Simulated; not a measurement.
**SiC (flat sheet): nanoribbons**

This session works out how edge energy and gap follow a ribbon's edge and width, starting from SiC (flat sheet).

Computed with an electronic-structure code (DFT PBE, scalar-relativistic, plane waves, PAW, unless a step's input says otherwise).

3 further runs of the same task are left out: 3 set aside as unsound or not needed.

## Step 1: The structure to begin with

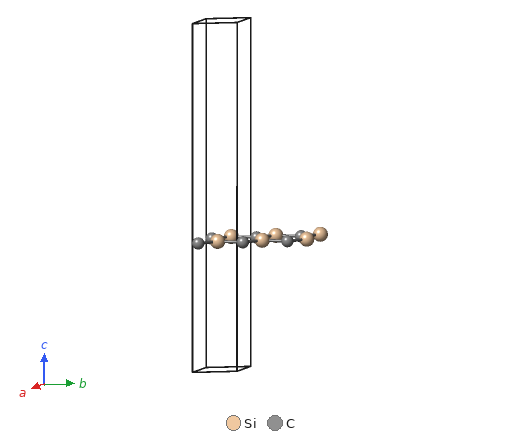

Start, viewed slightly off an axis; silicon light orange, carbon grey. 2×3×1 cells are drawn.

Coordinates:

```
Si C
1.0
     3.09660    0.00000    0.00000
    -1.54830    2.68173    0.00000
     0.00000    0.00000   23.80000
Si C
1 1
Direct
  0.33333 0.66667 0.37815
  0.66667 0.33333 0.37815
```

This sheet was relaxed beforehand with the same method; its gap on the mesh is 2.54 eV.

## Step 2: Next: the zigzag ribbon, N = 3 with H caps

The ribbon is cut from the relaxed sheet, periodic along c; N counts formula units a period. The edge energy is the mean of both edges over the sheet, -443.0766 eV an atom. Each H cap counts from half an H2 molecule (-15.872 eV in a separate run).

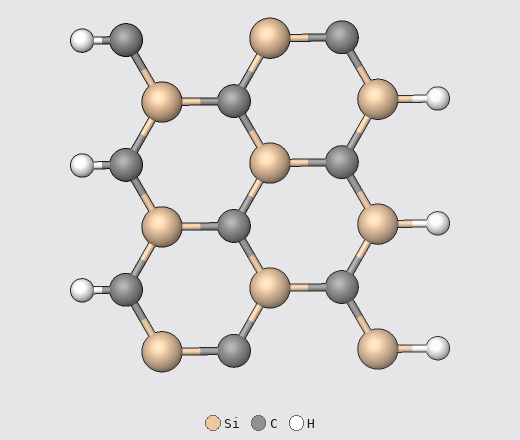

As built, seen nearly along the b axis (silicon light orange, carbon grey, hydrogen white). 1×1×3 cells are drawn, without the box.

## Step 3: Relaxing it

Pressure and volume refer to the whole cell with its vacuum; only the period along c may change.

input.yaml reads:

```yaml
crystal:
  lattice:
    - [17.8, 0.0, 0.0]
    - [0.0, 9.3, 0.0]
    - [0.0, 0.0, 3.0965990554]
  atoms:
    - { symbol: Si, position: [0.3632147262, 0.5, 0.0] }
    - { symbol: Si, position: [0.5138739087, 0.5, 0.5] }
    - { symbol: Si, position: [0.6645330911, 0.5, 0.0] }
    - { symbol: C, position: [0.3129949988, 0.5, 0.5] }
    - { symbol: C, position: [0.4636541812, 0.5, 0.0] }
    - { symbol: C, position: [0.6143133636, 0.5, 0.5] }
    - { symbol: H, position: [0.7482409563, 0.5, 0.0] }
    - { symbol: H, position: [0.2517590437, 0.5, 0.5] }
basis:
  ecutwfc: 420
kpoints:
  mp_grid: { grid: [1, 1, 17] }
hamiltonian:
  xc: pbe
scf:
  occupations: { method: gaussian, width: 0.05 }
output:
  forces: true
  stress: true
  eigenvalues: true
  populations: true
  write_density: true
  write_potential: true
  elf: true
  volumetric_format: npy
relax:
  adjacent_minimum: "off"
  f_tol: 0.02
  max_steps: 45
  cell: { fix: [a, b, alpha, beta, gamma], stress_tol: 0.03 }
```

On the command line:

```
> dft run input.yaml --threads 4 --pin off --max-ram 11264MiB --backend cpu --events-out ev --progress --plain --runs-dir out
```

Output (excerpt; [...] marks lines left out):

```text
Warning: RAYON_NUM_THREADS=4 ignored (pool sized by the plan → 4); use --threads N
[...]
Pseudopotentials: kind: paw
Pseudopotential: Si, paw, valence charge 4, recommended cutoff 420 eV (normal), Si.paw
Pseudopotential: C, paw, valence charge 4, recommended cutoff 420 eV (normal), C.paw
Pseudopotential: H, paw, valence charge 1, recommended cutoff 420 eV (normal), H.paw
Functional definition: PBE
[...]
Crystal: 8 atoms, lattice volume = 512.611 Å³
Basis set: ecut = 420 eV, 10011 PW (Γ), exchange–correlation on 240×128×48 points (8 copies of the dense FFT grid, shifted against one another)
Bands: 21, of which v1, the nominal top of the filled ones, is band 13 counted from 1 (12 counted from 0)
Symmetry: 4 space group operations
Space group: Pmm2 (ITA 25), of the structure as read, at distance tolerance 8.0e-5 Å
k-points: 9 of 17
[...]
SCF iter   1: F=—  HF=-2689.477672 eV  |F-HF|=—  |Δ(HF+E_count)|=         —  Δρ=3.64e-3  dr2=6.80e-1  ethr=1.77e-3  ⟨swp⟩=9.7  Hψ=1441  notcnv=0  defer=7
[...]
relax step   1: F+E_penalty+E_count = -2689.31561907 eV  Δ(F+E_penalty+E_count) = +0.000e0 eV  max|allowed force component| = 1.790e0 eV/Å  Δτ_max = 0.0000 Å  P = -0.103 GPa  Ω = 512.611 Å³  fix = [a, b, alpha, beta, gamma]  reactions: a +0.083, b +0.020 GPa  (13 SCF iters, dr2 threshold [...]
relax step   2: F+E_penalty+E_count = -2689.38699182 eV  Δ(F+E_penalty+E_count) = -7.137e-2 eV  max|allowed force component| = 1.025e0 eV/Å  Δτ_max = 0.0347 Å  P = -0.070 GPa  Ω = 515.647 Å³  energy of the carried Pulay correction = -7.743e-4 eV  fix = [a, b, alpha, beta, gamma]  [...]
relax step   3: F+E_penalty+E_count = -2689.41880255 eV  Δ(F+E_penalty+E_count) = -3.181e-2 eV  max|allowed force component| = 1.091e-1 eV/Å  Δτ_max = 0.0296 Å  P = +0.027 GPa  Ω = 514.095 Å³  energy of the carried Pulay correction = -3.792e-4 eV  fix = [a, b, alpha, beta, gamma]  [...]
SCF iter   3: F=—  HF=-2689.421932 eV  |F-HF|=—  |Δ(HF+E_count)|=   9.34e-4  Δρ=1.01e-3  dr2=3.05e-2  ethr=1.92e-5  ⟨swp⟩=2.0  Hψ=226  notcnv=0  recentre
```

## Step 4: The output, continued: zigzag ribbon, 3 formula units a period, edges capped with H

The log, continued (excerpt; [...] marks lines left out):

```text
SCF iter   4: F=—  HF=-2689.420501 eV  |F-HF|=—  |Δ(HF+E_count)|=   1.43e-3  Δρ=2.72e-4  dr2=1.41e-3  ethr=1.92e-5  ⟨swp⟩=1.8  Hψ=215  notcnv=0
[...]
relax step   4: F+E_penalty+E_count = -2689.42031959 eV  Δ(F+E_penalty+E_count) = -1.517e-3 eV  max|allowed force component| = 2.171e-2 eV/Å  Δτ_max = 0.0139 Å  P = +0.014 GPa  Ω = 515.700 Å³  energy of the carried Pulay correction = -7.879e-4 eV  fix = [a, b, alpha, beta, gamma]  [...]
relax step   5: F+E_penalty+E_count = -2689.42040417 eV  Δ(F+E_penalty+E_count) = -8.457e-5 eV  max|allowed force component| = 1.248e-2 eV/Å  Δτ_max = 0.0032 Å  P = -0.000 GPa  Ω = 515.559 Å³  energy of the carried Pulay correction = -7.519e-4 eV  fix = [a, b, alpha, beta, gamma]  [...]
relax step   6: F+E_penalty+E_count = -2689.42119904 eV  Δ(F+E_penalty+E_count) = -7.949e-4 eV  max|allowed force component| = 1.260e-2 eV/Å  Δτ_max = 0.0000 Å  P = +0.002 GPa  Ω = 515.559 Å³  fix = [a, b, alpha, beta, gamma]  reactions: a -0.018, b +0.020 GPa  stress off target by [...]
WARN: The output density's exchange-correlation potential varies sharply where the density is thin. Do not read a vacuum level from v_tot or v_xc, or from such a field of the output density. On a cell that repeats whose density bears no net charge and no dipole along the vacuum's axis use [...]
  cell:  # Å, volume = 515.5586 Å³
    - [17.8, 0.0, 0.0]
    - [0.0, 9.3, 0.0]
    - [0.0, 0.0, 3.1144048181755606]
  atoms:
    - { symbol: Si, position: [0.36170506353886583, 0.49999999999999994, 0.0] }
    - { symbol: Si, position: [0.512068083883913, 0.49999999999999994, 0.49999999999999994] }
    - { symbol: Si, position: [0.6625147301002614, 0.49999999999999994, 0.0] }
    - { symbol: C, position: [0.31569151294289377, 0.49999999999999994, 0.49999999999999994] }
    - { symbol: C, position: [0.46469558941209976, 0.49999999999999994, 0.0] }
    - { symbol: C, position: [0.61526946806167, 0.49999999999999994, 0.49999999999999994] }
    - { symbol: H, position: [0.7463784947522372, 0.49999999999999994, 0.0] }
    - { symbol: H, position: [0.25426132690805864, 0.49999999999999994, 0.49999999999999994] }
--- Löwdin populations: 8 sites ---
  site symbol       q [e]
     0     Si      2.9001
     1     Si      2.8925
     2     Si      3.0467
     3      C      4.9479
     4      C      5.0074
     5      C      4.9817
     6      H      1.0663
     7      H      0.7704
  spilling = 0.014886 (of n_electrons = 26.000000)
```

Wall time 20 s (4 threads of Intel Xeon Platinum 8375C at 2.90GHz (Ice Lake), shared host); peak memory 0.83 GiB.

The steps of the relaxation:

| step | energy from step 1 (eV/cell) | largest force component (eV/Å) | pressure (GPa) | volume (Å³) |
| --- | --- | --- | --- | --- |
| 1 | 0.0000 | 1.7896 | -0.10 | 512.61 |
| 2 | -0.0714 | 1.0254 | -0.07 | 515.65 |
| 3 | -0.1032 | 0.1091 | 0.03 | 514.10 |
| 4 | -0.1047 | 0.0217 | 0.01 | 515.70 |
| 5 | -0.1048 | 0.0125 | 0.00 | 515.56 |
| 6 | -0.1056 | 0.0126 | 0.00 | 515.56 |

Step 1 is the start. Step 6 repeats the geometry before on a plane-wave basis chosen anew for that cell, so the energy can jump there without any move; the table keeps such jumps.

| input's cell | before | after | change |
| --- | --- | --- | --- |
| a (Å) | 17.800 | 17.800 | +0.0 % |
| b (Å) | 9.300 | 9.300 | +0.0 % |
| c (Å) | 3.097 | 3.114 | +0.6 % |
| volume (Å³/atom) | 64.08 | 64.44 | +0.6 % |

Largest move: C4, 0.05 Å, apart from the change of the cell.

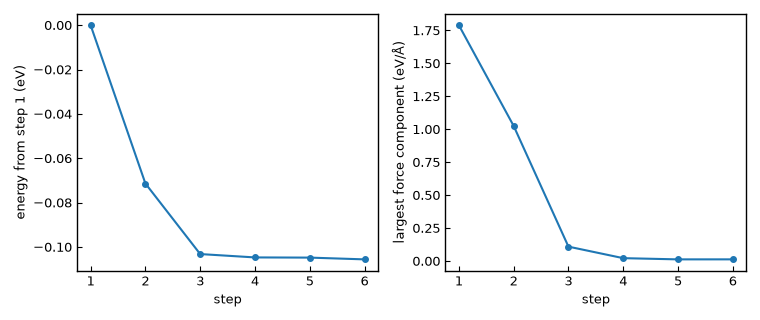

Energy and largest force along the relaxation.

Per atom:

| atom | Löwdin electrons |
| --- | --- |
| Si1 | 2.90 |
| Si2 | 2.89 |
| Si3 | 3.05 |
| C4 | 4.95 |
| C5 | 5.01 |
| C6 | 4.98 |
| H7 | 1.07 |
| H8 | 0.77 |

The Löwdin counts miss 0.39 of the 26 electrons, which the atomic orbitals do not span, so they are no charges.

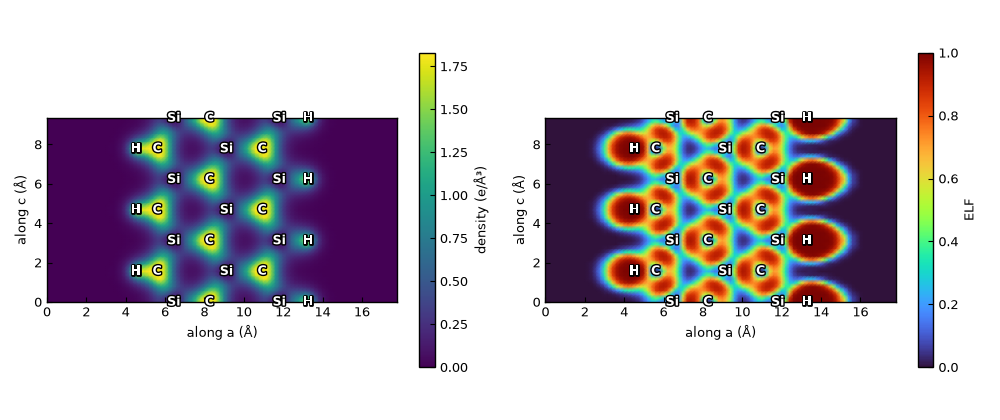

Density (left) and ELF (right) in a lattice plane of the grid's cell (edges 17.80 and 3.11 Å, at 0.500 of the third edge), which holds Si and C and H. Only atoms in the plane are labelled. Both are smooth fields of the valence electrons: close to the nuclei they are not physical.

Outside the cores ELF peaks at 1.00 at H; 0.94 on the C–Si line, 0.9 Å from C.

Derived from the relaxed structure:

```
edge energy (eV/Å)   : 0.126
period (Å)           : 3.114
gap on the mesh (eV) : 0.18
```

## Step 5: Next: the zigzag ribbon, N = 3 with H caps, edge spins started opposed

It is made as the one before and holds 3 Si, 3 C, 2 H.

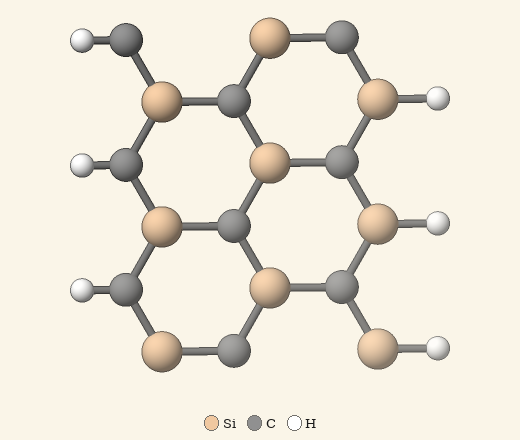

The cell before any run, seen nearly along the b axis (silicon light orange, carbon grey, hydrogen white). 1×1×3 cells are drawn, without the box.

## Step 6: The relaxation run

Pressure and volume refer to the whole cell with its vacuum; only the period along c may change.

Edit input.yaml of step 3 so:

```diff
@@ -6,8 +6,8 @@
   atoms:
-    - { symbol: Si, position: [0.3632147262, 0.5, 0.0] }
+    - { symbol: Si, position: [0.3632147262, 0.5, 0.0], spin: 1.0 }
     - { symbol: Si, position: [0.5138739087, 0.5, 0.5] }
-    - { symbol: Si, position: [0.6645330911, 0.5, 0.0] }
-    - { symbol: C, position: [0.3129949988, 0.5, 0.5] }
+    - { symbol: Si, position: [0.6645330911, 0.5, 0.0], spin: -1.0 }
+    - { symbol: C, position: [0.3129949988, 0.5, 0.5], spin: 1.0 }
     - { symbol: C, position: [0.4636541812, 0.5, 0.0] }
-    - { symbol: C, position: [0.6143133636, 0.5, 0.5] }
+    - { symbol: C, position: [0.6143133636, 0.5, 0.5], spin: -1.0 }
     - { symbol: H, position: [0.7482409563, 0.5, 0.0] }
@@ -31,2 +31,4 @@
   volumetric_format: npy
+magnetization:
+  spin_polarized: true
 relax:
```

On the command line:

```
> dft run input.yaml --threads 4 --pin off --max-ram 11264MiB --backend cpu --events-out ev --progress --plain --runs-dir out
```

Output (excerpt; [...] marks lines left out):

```text
Warning: RAYON_NUM_THREADS=4 ignored (pool sized by the plan → 4); use --threads N
[...]
[... 5 set-up lines as earlier in the session ...]
[...]
Crystal: 8 atoms, lattice volume = 512.611 Å³
Basis set: ecut = 420 eV, 10011 PW (Γ), exchange–correlation on 240×128×48 points (8 copies of the dense FFT grid, shifted against one another)
Bands: 23, of which v1, the nominal top of the filled ones, is band 13 counted from 1 (12 counted from 0)
[... 2 set-up lines as earlier in the session ...]
Magnetic group: BNS 25.57 (UNI 155), of the structure as read, at distance tolerance 8.0e-5 Å
[...]
relax step   1: F+E_penalty+E_count = -2689.31947950 eV  Δ(F+E_penalty+E_count) = +0.000e0 eV  max|allowed force component| = 1.717e0 eV/Å  Δτ_max = 0.0000 Å  P = -0.095 GPa  Ω = 512.611 Å³  fix = [a, b, alpha, beta, gamma]  reactions: a +0.077, b +0.019 GPa  (20 SCF iters, dr2 threshold [...]
relax step   2: F+E_penalty+E_count = -2689.38652163 eV  Δ(F+E_penalty+E_count) = -6.704e-2 eV  max|allowed force component| = 1.007e0 eV/Å  Δτ_max = 0.0337 Å  P = -0.068 GPa  Ω = 515.617 Å³  energy of the carried Pulay correction = -7.669e-4 eV  fix = [a, b, alpha, beta, gamma]  [...]
spin=Collinear: Resta preconditioning applied to the charge; magnetization (m = ρ↑ − ρ↓) channel mixes plain (no charge-response kernel on spin).
[...]
SCF iter   5: F=—  HF=-2689.418175 eV  |F-HF|=—  |Δ(HF+E_count)|=   4.38e-5  Δρ=1.62e-4 (↑1.62e-4 ↓1.50e-4)  dr2=1.14e-3  dr2_m=3.97e-5  M=-0.000 μB ∫|m|=0.085 μB  β_m=0.47  ethr=3.14e-5  ⟨swp⟩=2.3  Hψ=448  notcnv=0
```

## Step 7: More of the same log: zigzag ribbon, 3 formula units a period, edges capped with H, edge spins opposed

Output, continued (excerpt; [...] marks lines left out):

```text
SCF iter   6: F=—  HF=-2689.418156 eV  |F-HF|=—  |Δ(HF+E_count)|=   1.81e-5  Δρ=1.10e-4 (↑1.10e-4 ↓8.75e-5)  dr2=1.83e-4  dr2_m=3.55e-5  M=-0.000 μB ∫|m|=0.070 μB  β_m=0.74  ethr=4.37e-6  ⟨swp⟩=2.3  Hψ=524  notcnv=0
[...]
relax step   3: F+E_penalty+E_count = -2689.41848847 eV  Δ(F+E_penalty+E_count) = -3.197e-2 eV  max|allowed force component| = 1.246e-1 eV/Å  Δτ_max = 0.0306 Å  P = +0.028 GPa  Ω = 513.982 Å³  energy of the carried Pulay correction = -3.503e-4 eV  fix = [a, b, alpha, beta, gamma]  [...]
relax step   5: F+E_penalty+E_count = -2689.42040263 eV  Δ(F+E_penalty+E_count) = -9.972e-5 eV  max|allowed force component| = 1.505e-2 eV/Å  Δτ_max = 0.0037 Å  P = -0.000 GPa  Ω = 515.561 Å³  energy of the carried Pulay correction = -7.525e-4 eV  fix = [a, b, alpha, beta, gamma]  [...]
WARN: The output density's exchange-correlation potential varies sharply where the density is thin. Do not read a vacuum level from v_tot or v_xc, or from such a field of the output density. On a cell that repeats whose density bears no net charge and no dipole along the vacuum's axis use [...]
  cell:  # Å, volume = 515.5609 Å³
    - [17.8, 0.0, 0.0]
    - [0.0, 9.3, 0.0]
    - [0.0, 0.0, 3.114418898942092]
  atoms:
    - { symbol: Si, position: [0.36170722323414034, 0.49999999999999994, 0.0] }
    - { symbol: Si, position: [0.5120682851130332, 0.49999999999999994, 0.49999999999999994] }
    - { symbol: Si, position: [0.66251457312717, 0.49999999999999994, 0.0] }
    - { symbol: C, position: [0.31569397382868003, 0.49999999999999994, 0.49999999999999994] }
    - { symbol: C, position: [0.4646961602675434, 0.49999999999999994, 0.0] }
    - { symbol: C, position: [0.6152696199830108, 0.49999999999999994, 0.49999999999999994] }
    - { symbol: H, position: [0.7463751827403943, 0.49999999999999994, 0.0] }
    - { symbol: H, position: [0.2542592513060277, 0.49999999999999994, 0.49999999999999994] }
--- Löwdin populations: 8 sites ---
  site symbol       q [e]    m [muB]
     0     Si      2.9001    -0.0000
     1     Si      2.8925    -0.0000
     2     Si      3.0467    -0.0000
     3      C      4.9479     0.0000
     4      C      5.0074     0.0000
     5      C      4.9817     0.0000
     6      H      1.0663     0.0000
     7      H      0.7705    -0.0000
  spilling = 0.014886 (of n_electrons = 26.000000)
```

It took 58 s on 4 threads of Intel Xeon Platinum 8375C at 2.90GHz (Ice Lake), shared host; peak memory 0.97 GiB.

Step by step:

| step | energy from step 1 (eV/cell) | largest force component (eV/Å) | pressure (GPa) | volume (Å³) |
| --- | --- | --- | --- | --- |
| 1 | 0.0000 | 1.7169 | -0.09 | 512.61 |
| 2 | -0.0670 | 1.0069 | -0.07 | 515.62 |
| 3 | -0.0990 | 0.1246 | 0.03 | 513.98 |
| 4 | -0.1008 | 0.0242 | 0.02 | 515.71 |
| 5 | -0.1009 | 0.0151 | 0.00 | 515.56 |
| 6 | -0.1017 | 0.0152 | 0.00 | 515.56 |

Step 1 is the start. Step 6 repeats the geometry before on a plane-wave basis chosen anew for that cell, so the energy can jump there without any move; the table keeps such jumps.

| input's cell | before | after | change |
| --- | --- | --- | --- |
| a (Å) | 17.800 | 17.800 | +0.0 % |
| b (Å) | 9.300 | 9.300 | +0.0 % |
| c (Å) | 3.097 | 3.114 | +0.6 % |
| volume (Å³/atom) | 64.08 | 64.45 | +0.6 % |

Largest move: C4, 0.05 Å, apart from the change of the cell.

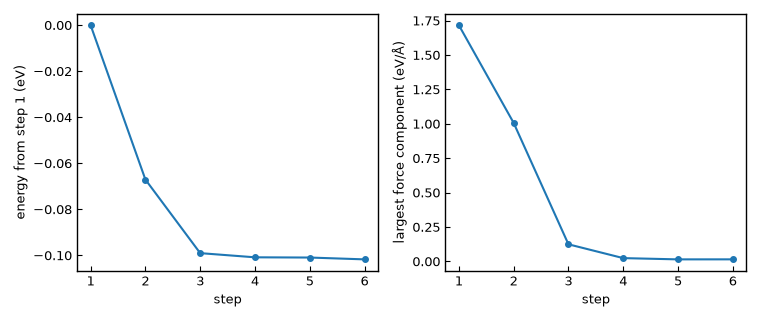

How energy and force went from step to step.

By site:

| atom | Löwdin electrons |
| --- | --- |
| Si1 | 2.90 |
| Si2 | 2.89 |
| Si3 | 3.05 |
| C4 | 4.95 |
| C5 | 5.01 |
| C6 | 4.98 |
| H7 | 1.07 |
| H8 | 0.77 |

The Löwdin counts miss 0.39 of the 26 electrons, which the atomic orbitals do not span, so they are no charges.

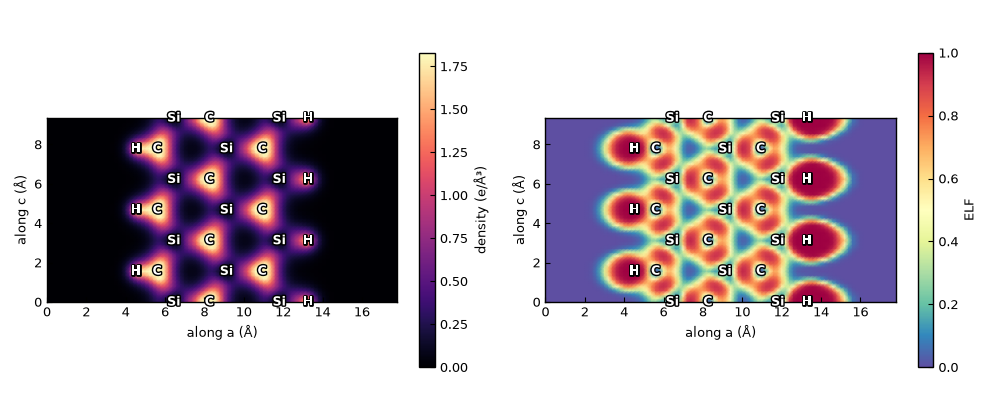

Density (left) and ELF (right) in a lattice plane of the grid's cell (edges 17.80 and 3.11 Å, at 0.500 of the third edge), which holds Si and C and H. Only atoms in the plane are labelled. Both are smooth fields of the valence electrons: close to the nuclei they are not physical.

Maxima of ELF outside the ion cores: 1.00 at H; 0.94 on the C–Si line, 0.9 Å from C.

Read-outs of the relaxation:

```
edge energy (eV/Å)   : 0.126
period (Å)           : 3.114
gap on the mesh (eV) : 0.18
moment (μB per cell) : 0.00
```

## Step 8: Building the zigzag ribbon, N = 6 with H caps, edge spins started parallel

It is made as the one before and holds 6 Si, 6 C, 2 H.

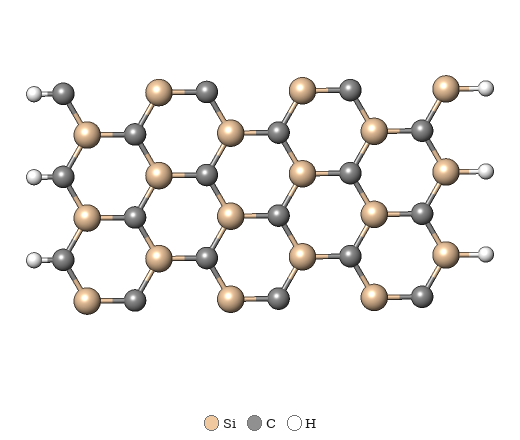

As built, seen nearly along the b axis (silicon light orange, carbon grey, hydrogen white). 1×1×3 cells are drawn, without the box.

[end of part 1 of 2]
